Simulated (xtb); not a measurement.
Molecular dynamics, with input and output: C$_{3}$H$_{6}$AlCl (charge −1)

- system: C$_{3}$H$_{6}$AlCl, charge −1, multiplicity 2
- method: GFN-FF (xtb 6.7.1 later snapshot)

The dynamics carries a metadynamics bias. The geometry was optimised with GFN2-xTB.

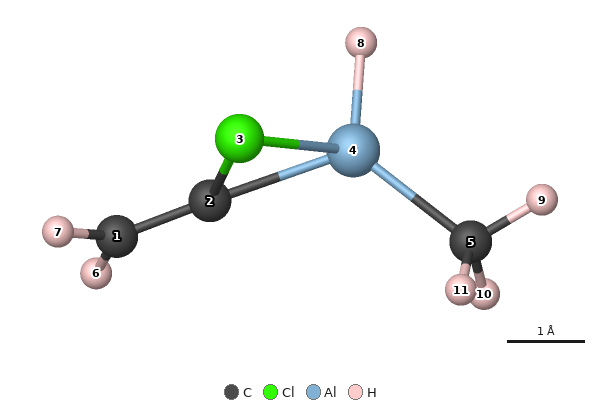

Fig. 1: The input geometry (ball-and-stick view, seen on its broad side; atoms are numbered from 1 in the order of the input). Sticks mark near contacts. Bond lengths as drawn: Al–C 1.98 to 2.00 Å, Al–Cl 2.25 Å, Al–H 1.54 Å, C–C 1.32 Å, C–Cl 1.84 Å and C–H 1.08 to 1.10 Å.

Input (struc.xyz):
```
11
C3H6AlCl
C      1.98774     0.95872     1.29799
C      1.09420     0.20613     0.69039
Cl     0.01983    -0.81420     1.77640
Al    -0.12200    -0.86935    -0.47200
C     -1.78652    -0.10123    -1.23186
H      2.64133     1.57101     0.69675
H      2.12688     1.01443     2.36883
H      0.50366    -2.21080    -0.89890
H     -2.44720    -0.86762    -1.65201
H     -1.57172     0.59357    -2.05185
H     -2.38091     0.46253    -0.50314
```

File detailed.inp:
```
$chrg -1
$spin 1
$md
   temp=500
   time=0.5
   step=2
   dump=24
   hmass=2
   shake=2
   nvt=false
   sccacc=5
$metadyn
   kpush=0.022
   alp=0.3
$wall
   potential=logfermi
   sphere: 7.1, all
$end
```

Machine: 1 thread of Arm Neoverse V2, 24 GiB of memory available, shared host.

Launched with:
```bash
xtb struc.xyz --gfnff --metadyn 10 --input detailed.inp > xtb.out
```

What the program printed:
```
* xtb version 6.7.1
   ID    Z sym.   atoms
    1    6 C      1, 2, 5
    2   17 Cl     3
    3   13 Al     4
    4    1 H      6-11
spherical wallpotential with radius    3.7571585 Å

           -------------------------------------------------
          |                Calculation Setup                |
           -------------------------------------------------

          program call               : xtb struc.xyz --gfnff --metadyn 10 --input detailed.inp
          coordinate file            : struc.xyz
          omp threads                :                     1

          ==================== Thresholds ====================
          CN  :   150.00000
          rep :   500.00000
          disp:  2500.00000
          HB1 :   250.00000
          HB2 :   450.00000

          Pauling EN used:
          Z : 1  EN :  2.20
          Z : 6  EN :  2.55
          Z :13  EN :  1.61
          Z :17  EN :  3.16
          electric field strengths (au): 0.000

           -------------------------------------------------
          |           Force Field Initialization            |
           -------------------------------------------------

          distances ...
          ----------------------------------------
          generating topology and atomic info file ...
          pair mat ...
          computing topology distances matrix with Floyd-Warshall algo ...
          making topology EEQ charges ...
          #fragments for EEQ constrain: 1
          ----------------------------------------
          generating topology and atomic info file ...
          pair mat ...
          computing topology distances matrix with Floyd-Warshall algo ...
          making topology EEQ charges ...
          #fragments for EEQ constrain: 1
          rings ...
          # BATM   54
          # H in HB   1
WARNING: probably wrong pi occupation for system 1. Second attempt with Nel=Nel-1!
 at,nb,topo%hyb,Npiel:           1 C                                                                                          3           2           1
 at,nb,topo%hyb,Npiel:           2 C                                                                                          3           2           1
 at,nb,topo%hyb,Npiel:           3 Cl                                                                                         2           1           2

          eigenvalues
 #    :           1          2          3
 occ. :        2.000      1.980      1.020
 eps  :        -2.567     -1.072      1.623

  atom   neighbors  erfCN metchar sp-hybrid imet pi  qest     coordinates
    1  C       3    2.82   0.00         2    0    1  -0.089    3.756284    1.811718    2.452846
    2  C       3    2.77   0.00         2    0    1  -0.110    2.067738    0.389529    1.304648
    3  Cl      2    1.94   0.00         1    0    1  -0.173    0.037473   -1.538615    3.356909
    4  Al      4    3.46   0.05         3    1    0   0.019   -0.230547   -1.642833   -0.891951
    5  C       4    3.48   0.00         3    0    0  -0.058   -3.376034   -0.191297   -2.327878
    6  H       1    0.97   0.00         0    0    0  -0.088    4.991390    2.968779    1.316667
    7  H       1    0.97   0.00         0    0    0  -0.088    4.019221    1.916995    4.476440
    8  H       1    0.96   0.01         0    0    0  -0.128    0.951779   -4.177807   -1.698675
    9  H       1    0.97   0.00         0    0    0  -0.095   -4.624538   -1.639564   -3.121846
   10  H       1    0.97   0.00         0    0    0  -0.095   -2.970120    1.121685   -3.877435
   11  H       1    0.97   0.00         0    0    0  -0.095   -4.499268    0.874055   -0.950797

          #atoms :   11
          #bonds :   11
          #angl  :   19
          #tors  :   18
          #nmol  :   1
          #optfrag :   1
           -------------------------------------------------
          |                   G F N - F F                   |
          |          A general generic force-field          |
          |                  Version 1.0.3                  |
           -------------------------------------------------
          Number of HB bonds (bound hydrogen)     3
          Number of HB bonds (unbound hydrogen)   0
          Number of XB bonds                      0

 E+G (total)                   0 d,  0 h,  0 min,  0.000 sec
 distance/D3 list               ...        0 min,  0.000 sec (  0.821%)
 non bonded repulsion           ...        0 min,  0.000 sec (  5.811%)
 dCN                            ...        0 min,  0.000 sec (  3.501%)
 EEQ energy and q               ...        0 min,  0.000 sec ( 14.194%)
 D3                             ...        0 min,  0.000 sec (  8.387%)
 EEQ gradient                   ...        0 min,  0.000 sec ( 10.920%)
 bonds                          ...        0 min,  0.000 sec (  6.873%)
 bend and torsion               ...        0 min,  0.000 sec ( 13.870%)
 bonded ATM                     ...        0 min,  0.000 sec (  3.395%)
 HB/XB (incl list setup)        ...        0 min,  0.000 sec ( 25.842%)

         :::::::::::::::::::::::::::::::::::::::::::::::::::::
         ::                     SUMMARY                     ::
         :::::::::::::::::::::::::::::::::::::::::::::::::::::
         :: total energy              -2.334361137895 Eh    ::
         :: gradient norm              0.086932342262 Eh/a0 ::
         ::.................................................::
         :: bond energy               -1.305910873786 Eh    ::
         :: angle energy               0.009639819858 Eh    ::
         :: torsion energy             0.000766543943 Eh    ::
         :: repulsion energy           0.063707952284 Eh    ::
         :: electrostat energy        -1.096701160492 Eh    ::
         :: dispersion energy         -0.005856055180 Eh    ::
         :: HB energy                  0.000000000000 Eh    ::
         :: XB energy                  0.000000000000 Eh    ::
         :: bonded atm energy         -0.000017252463 Eh    ::
         :: external energy            0.000000000000 Eh    ::
         :: add. restraining           0.000009887941 Eh    ::
         :: total charge              -1.000000000000 e     ::
         :::::::::::::::::::::::::::::::::::::::::::::::::::::

           -------------------------------------------------
          |                Property Printout                |
           -------------------------------------------------

molecular dipole:
                 x           y           z       tot (Debye)
 q only:       -0.159       0.172      -0.339       1.047

           -------------------------------------------------
          | TOTAL ENERGY               -2.334361137895 Eh   |
          | GRADIENT NORM               0.086932342262 Eh/α |
           -------------------------------------------------
           -------------------------------------------------
          |                  Meta Dynamics                  |
           -------------------------------------------------
 trajectories on xtb.trj or xtb.trj.<n>

 MD time /ps        :    0.50
 dt /fs             :    2.00
 SCC accuracy       :    5.00
 temperature /K     :  500.00
 max steps          :   250
 block length (av.) :  2500
 dumpstep(trj) /fs  :   24.00    12
 dumpstep(coords)/fs: 1000.00   500
 H atoms mass (amu) :     2
 # deg. of freedom  :    33
 SHAKE on. # bonds  :           0  all: T
 --- metadynamics parameter ---
 kpush  :    0.022
 alpha  :    0.300
 update :      10
         time (ps)    <Epot>      Ekin   <T>   T     Etot       error
      0    0.00      0.00000   0.1378    0.    0.    -2.19627   -0.0003
    200    0.40     -2.25758   0.0576 1272. 1102.    -2.19457   -0.0075
 average properties
 Epot               :  -2.2594520181575874
 Epot (accurate SCC):  -2.2663503735476844
 Ekin               :   6.6426816764365557E-002
 Etot               :  -2.1930252013932217
 T                  :   1271.2696656071244
 normal exit of md()
########################################################################
[WARNING] Runtime exception occurred
-1- gfnff_setup: Could not read topology file.
########################################################################

------------------------------------------------------------------------
------------------------------------------------------------------------
 total:
 *  cpu-time:     0 d,  0 h,  0 min,  0.012 sec
 * ratio c/w:     1.000 speedup
 SCF:
 *  cpu-time:     0 d,  0 h,  0 min,  0.000 sec
 * ratio c/w:     0.996 speedup
 MD:
 *  cpu-time:     0 d,  0 h,  0 min,  0.010 sec
 * ratio c/w:     1.000 speedup
```

Standard error:
```
normal termination of xtb
```

Trajectory as extended XYZ (Å, eV, eV/Å), 21 frames, from step=0 to step=20:
```
11
Properties=species:S:1:pos:R:3 step=0 time_fs=0.0 energy=-63.51222
C     1.9877    0.9587    1.2980
C     1.0942    0.2061    0.6904
Cl    0.0198   -0.8142    1.7764
Al   -0.1220   -0.8693   -0.4720
C    -1.7865   -0.1012   -1.2319
H     2.6413    1.5710    0.6967
H     2.1269    1.0144    2.3688
H     0.5037   -2.2108   -0.8989
H    -2.4472   -0.8676   -1.6520
H    -1.5717    0.5936   -2.0518
H    -2.3809    0.4625   -0.5031
11
Properties=species:S:1:pos:R:3 step=1 time_fs=24.0 energy=-61.45924
C     2.0433    1.0291    1.4007
C     1.0848    0.3539    0.8569
Cl    0.1068   -0.8006    1.8951
Al   -0.1897   -0.8861   -0.5400
C    -1.8161   -0.0705   -1.6207
H     3.0388    1.1598    0.8123
H     2.3215    0.6831    2.3328
H    -0.4981   -2.1667   -1.1904
H    -2.1231   -1.0965   -2.2038
H    -2.4117    0.8610   -1.6134
H    -2.0998   -0.4725   -0.5264
11
Properties=species:S:1:pos:R:3 step=2 time_fs=48.0 energy=-61.71295
C     2.1351    0.7527    1.3032
C     0.9572    0.3698    0.7823
Cl    0.1269   -0.8113    1.8861
Al   -0.1543   -0.7356   -0.3989
C    -1.8572   -0.2954   -1.6273
H     2.9020    1.4437    0.9372
H     2.2905    1.2227    2.3519
H    -0.7569   -2.1888   -0.9033
H    -1.9042   -0.1392   -2.6552
H    -2.3400    0.8019   -1.5995
H    -2.3382   -1.0988   -1.1913
11
Properties=species:S:1:pos:R:3 step=3 time_fs=72.0 energy=-61.91405
C     2.2052    0.8555    1.2042
C     1.0777    0.2654    0.7824
Cl    0.0619   -0.8579    1.8209
Al   -0.3061   -0.5723   -0.3363
C    -1.8103   -0.4238   -1.5627
H     2.7321    1.2044    0.4238
H     2.3239    1.0748    2.3021
H     0.3006   -2.3112    0.0275
H    -0.8239   -0.2368   -2.2349
H    -2.0794    0.2450   -0.8156
H    -2.8235   -0.5308   -2.2425
11
Properties=species:S:1:pos:R:3 step=4 time_fs=96.0 energy=-61.70066
C     2.2619    1.0879    1.0919
C     1.2202    0.1482    0.7820
Cl   -0.0404   -0.9064    1.8554
Al   -0.3823   -0.5975   -0.2298
C    -1.8068   -0.4830   -1.6983
H     2.9845    1.3455    0.2421
H     2.7206    0.8334    1.9603
H     1.0655   -1.8088   -0.1465
H    -0.8096    0.0734   -1.9403
H    -2.4470   -0.3096   -0.7286
H    -2.2682    0.1707   -2.4912
11
Properties=species:S:1:pos:R:3 step=5 time_fs=120.0 energy=-61.60205
C     2.3791    0.9648    0.9755
C     1.0970    0.1925    0.7167
Cl   -0.0985   -0.9189    2.0181
Al   -0.2640   -0.6984   -0.1602
C    -1.7877   -0.2612   -1.8593
H     2.6890    1.7706    0.1912
H     3.0006    1.2529    1.8605
H     0.5072   -1.5369   -1.3171
H    -0.9846    0.4366   -1.9082
H    -2.2492   -0.8472   -0.9843
H    -2.3597   -0.0491   -2.7069
11
Properties=species:S:1:pos:R:3 step=6 time_fs=144.0 energy=-60.95492
C     2.3079    0.9161    0.7758
C     0.9739    0.1863    0.8994
Cl   -0.0710   -0.8633    2.1462
Al   -0.2509   -0.7903   -0.3706
C    -1.4235   -0.1287   -1.7363
H     2.3390    1.6129    0.0344
H     2.6413    0.8478    1.8598
H     0.0635   -1.3248   -1.6878
H    -1.9206    0.9394   -1.4289
H    -2.1362   -0.6046   -1.0746
H    -2.0733   -0.6591   -2.6340
11
Properties=species:S:1:pos:R:3 step=7 time_fs=168.0 energy=-61.82155
C     1.9661    0.8462    0.8699
C     0.7789    0.0095    0.7890
Cl   -0.0058   -0.7660    2.1156
Al   -0.1026   -0.8805   -0.4135
C    -1.6669    0.1317   -1.5089
H     2.0872    1.2981   -0.1300
H     2.8141    0.5393    1.5115
H     0.7850   -1.6998   -1.3908
H    -2.0658    0.9603   -1.9638
H    -2.2074   -0.7388   -0.9020
H    -0.9704   -0.1391   -2.2032
11
Properties=species:S:1:pos:R:3 step=8 time_fs=192.0 energy=-61.43747
C     1.9221    0.8590    0.8501
C     0.6995    0.0422    0.8162
Cl   -0.0004   -0.7273    2.0332
Al   -0.1253   -1.0397   -0.4809
C    -1.6558    0.1953   -1.2081
H     2.3765    1.4937   -0.0653
H     2.8370    0.5788    1.2735
H     1.4398   -1.9565   -0.3505
H    -2.2431    1.1181   -1.7217
H    -2.2877   -0.5558   -1.6986
H    -0.7929    0.3498   -1.9974
11
Properties=species:S:1:pos:R:3 step=9 time_fs=216.0 energy=-62.14717
C     2.1137    0.9467    0.6863
C     0.8901    0.3418    0.4819
Cl   -0.1004   -0.7979    1.9626
Al   -0.2198   -1.1275   -0.3588
C    -1.4696    0.1903   -1.2548
H     2.1207    1.9409    0.3085
H     2.5445    0.6186    1.6348
H     1.1924   -2.1711    0.3165
H    -1.9523    0.4841   -0.2946
H    -2.1677   -0.4917   -1.6388
H    -0.7769    0.7880   -2.0110
11
Properties=species:S:1:pos:R:3 step=10 time_fs=240.0 energy=-61.34759
C     2.0822    1.1150    0.6708
C     1.0136    0.3604    0.3291
Cl   -0.1691   -0.8124    1.7964
Al   -0.2172   -1.1521   -0.1171
C    -1.2954    0.0365   -1.2316
H     2.3540    2.1089    0.4646
H     2.6609    0.7383    1.5661
H     0.4955   -2.6892    0.0185
H    -1.4655    0.3442   -0.1522
H    -2.3417   -0.0098   -1.7946
H    -1.1587    1.0661   -1.2302
11
Properties=species:S:1:pos:R:3 step=11 time_fs=264.0 energy=-61.76743
C     1.9422    1.1278    0.8243
C     1.0292    0.1654    0.5123
Cl   -0.1571   -0.6804    1.8790
Al   -0.0853   -1.2966   -0.3130
C    -1.4420    0.2019   -1.0414
H     2.2256    2.0429    0.1358
H     2.9972    1.0039    1.0511
H    -0.2510   -2.7399   -0.5628
H    -2.1128    0.2265   -0.0635
H    -1.8905   -0.2100   -1.9222
H    -0.7868    0.9446   -1.7523
11
Properties=species:S:1:pos:R:3 step=12 time_fs=288.0 energy=-61.51900
C     1.8214    0.9865    0.7239
C     1.0927   -0.0832    0.8317
Cl   -0.1102   -0.5286    1.9602
Al   -0.0085   -1.2401   -0.5626
C    -1.3966    0.0201   -0.9305
H     1.2397    1.8656    0.3531
H     2.8197    0.8610    1.0395
H    -0.7863   -2.4290   -1.0426
H    -2.2314    0.6937   -0.7882
H    -2.0172   -0.5269   -1.6668
H    -0.6393    0.7831   -1.0610
11
Properties=species:S:1:pos:R:3 step=13 time_fs=312.0 energy=-61.52708
C     1.6955    0.8976    0.6329
C     1.2383   -0.4160    0.7048
Cl   -0.1490   -0.4765    2.0080
Al    0.1030   -1.1679   -0.5014
C    -1.5148    0.0586   -0.9354
H     1.1147    1.6845    0.8943
H     2.7591    1.2877    0.7703
H    -0.8546   -2.4140   -1.1710
H    -2.2202    0.9196   -0.6316
H    -1.8794   -0.5797   -1.9317
H    -0.7590    0.7531   -1.4314
11
Properties=species:S:1:pos:R:3 step=14 time_fs=336.0 energy=-61.97966
C     1.8629    1.0130    0.6213
C     1.4026   -0.3419    0.7589
Cl   -0.2093   -0.5660    1.9336
Al   -0.0614   -1.1557   -0.3401
C    -1.4680    0.1696   -1.1951
H     1.2691    1.7999    1.1360
H     2.8520    1.4443    0.2226
H    -0.0407   -2.9942   -0.7717
H    -1.6744    0.0604   -0.1003
H    -2.2736   -0.0356   -1.7165
H    -0.9595    0.9944   -1.8245
11
Properties=species:S:1:pos:R:3 step=15 time_fs=360.0 energy=-61.59407
C     2.1615    1.0811    0.7041
C     1.1948    0.0217    0.6443
Cl   -0.2184   -0.7122    1.7809
Al   -0.2342   -1.1708   -0.1569
C    -1.3181    0.0899   -1.2306
H     1.8258    1.8565    1.4753
H     2.4834    1.0060   -0.2467
H     0.8884   -2.5655   -0.1303
H    -1.6988    0.7716   -0.3223
H    -2.4528   -0.0748   -1.5276
H    -0.8252    0.9565   -1.6630
11
Properties=species:S:1:pos:R:3 step=16 time_fs=384.0 energy=-61.59883
C     2.1784    0.9513    0.6577
C     0.7773    0.2711    0.5647
Cl   -0.1805   -0.7629    1.8952
Al   -0.2384   -1.2264   -0.2737
C    -1.3661    0.2972   -1.1259
H     2.5516    1.4876    1.5256
H     2.9403    1.3261   -0.1326
H     1.0650   -1.9446    0.0455
H    -1.7809    1.2859   -0.7376
H    -1.8429   -0.7917   -1.4335
H    -0.6344    0.2731   -2.0054
11
Properties=species:S:1:pos:R:3 step=17 time_fs=408.0 energy=-61.01951
C     1.9729    0.8567    0.7313
C     0.6243    0.3632    0.4830
Cl   -0.1076   -0.7512    2.0298
Al   -0.1326   -1.1015   -0.3269
C    -1.3564    0.1570   -1.3355
H     2.5124    0.4309    1.5537
H     2.6090    0.7640   -0.2902
H     1.0955   -1.8130   -0.3209
H    -1.9624    1.0614   -1.2472
H    -2.1519   -0.2931   -0.8828
H    -0.4286    0.4502   -1.9103
11
Properties=species:S:1:pos:R:3 step=18 time_fs=432.0 energy=-61.65321
C     2.0126    0.6682    0.7197
C     0.5965    0.4387    0.8840
Cl   -0.0521   -0.7244    2.0103
Al   -0.1173   -0.9877   -0.2891
C    -1.3942    0.1546   -1.4157
H     2.4369    0.0757    1.5490
H     2.2217    1.2046   -0.1661
H     0.9623   -1.9397   -1.0420
H    -1.7451    1.2108   -1.7503
H    -2.2434   -0.7897   -1.4115
H    -0.9924   -0.4776   -2.2975
11
Properties=species:S:1:pos:R:3 step=19 time_fs=456.0 energy=-62.05677
C     2.1736    0.7835    0.8602
C     0.7721    0.4381    0.9770
Cl   -0.0855   -0.7867    1.9988
Al   -0.2180   -0.8403   -0.1868
C    -1.5342   -0.2373   -1.7413
H     3.1920    0.3739    1.1596
H     2.5385    1.5166    0.2578
H     0.4342   -1.8412   -1.6035
H    -1.0801    0.7177   -1.5916
H    -2.4555   -0.2291   -1.2155
H    -1.2198   -0.4745   -2.7503
11
Properties=species:S:1:pos:R:3 step=20 time_fs=480.0 energy=-61.98069
C     2.3025    0.9789    0.9980
C     1.2000    0.3144    0.7099
Cl   -0.1373   -0.8895    2.0440
Al   -0.3805   -0.6549   -0.1651
C    -1.5430   -0.3891   -1.8441
H     3.1485    0.4060    1.3420
H     2.6377    2.0041    0.5574
H     0.4430   -2.0125   -1.1728
H    -0.6739    0.4725   -2.0471
H    -2.4565   -0.3320   -1.2062
H    -1.8709   -0.6726   -2.9160
```

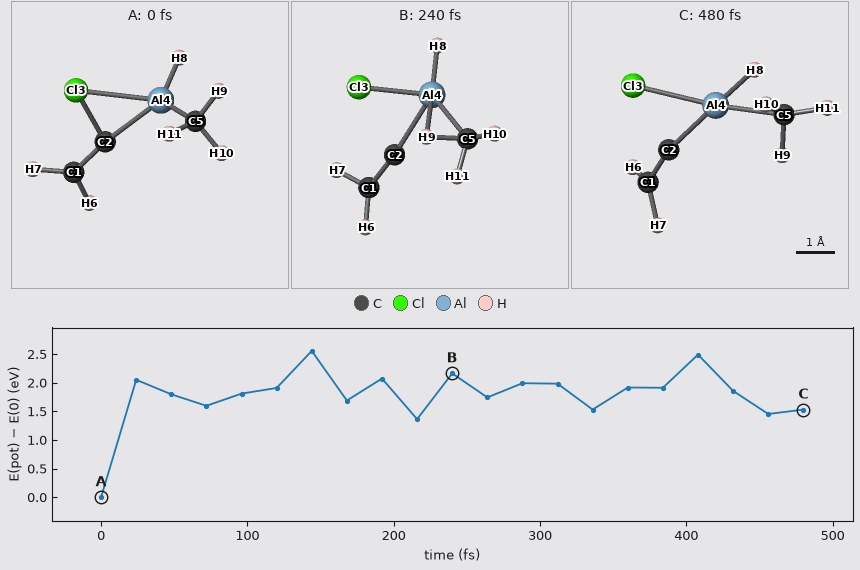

Fig. 2: Frames of the molecular dynamics (ball-and-stick, seen at a tilt) above the curves, on which the letters mark them. The trajectory kept here has 21 frames over 480 fs. The potential energy ends 1.532 eV above its first value. After an unweighted best fit of the last frame on the first, the root-mean-square displacement is 1.33 Å, and H10 has moved furthest (2.14 Å).

Key numbers:

- outcome: finished
- trajectory: 21 frames kept, 480 fs
- potential energy (a single point apart from the frames shown): −2.334361 hartree
- dispersion energy (a single point apart from the frames shown): −0.005856 hartree
- peak memory: 0.077 GiB

Remarks:

So short a trajectory is not equilibrated.
